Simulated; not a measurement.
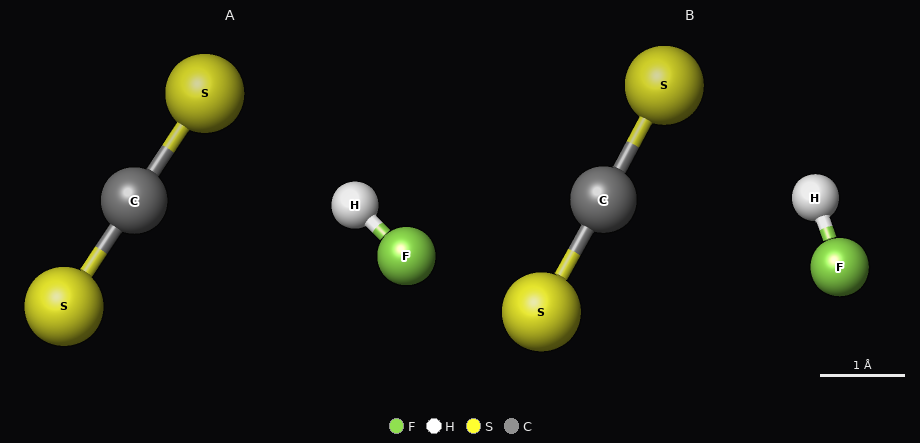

Two geometries of CHFS2, drawn at one scale. One is the start of a relaxation, the other its converged end. The picture is a ball-and-stick view, seen at a tilt.

All numbers below come from RKS PBE0-D4/def2-TZVP. Settings: force threshold 0.005 eV/Å; at most 200 steps.

Question: Which of the two is the end point?

Answer: Structure A is the relaxed one. Over 6 accepted moves (9 points after the start) the energy falls by 5.03 kJ/mol. Largest force component: 1.1 eV/Å at the start, 0.0039 eV/Å at the end. The line search rejected the trial steps at points 1, 4, 8 of the run, counted from 0. The atom that moves furthest after the best rigid fit is the F atom (0.35 Å). By element the largest moves are F 0.35 Å, S 0.23 Å, C 0.11 Å, H 0.09 Å. Near-neighbour distances that change, for instance: C–S 1.578 → 1.557 Å, C–S 1.562 → 1.541 Å, F–H 0.938 → 0.927 Å.

Limits of the set-up: the start holds two separate molecules, 2.4 Å apart at their closest, whose relative position is a soft coordinate.

Timing: the PBE0-D4/def2-TZVP relaxation behind this (5 atoms in its input) needed 23 s of wall time on 2 threads (processor not recorded). Command: `dft run in.yaml --threads 2 --pin off --events-out ev --progress --plain --max-ram 5222MiB`. The program was a development build.
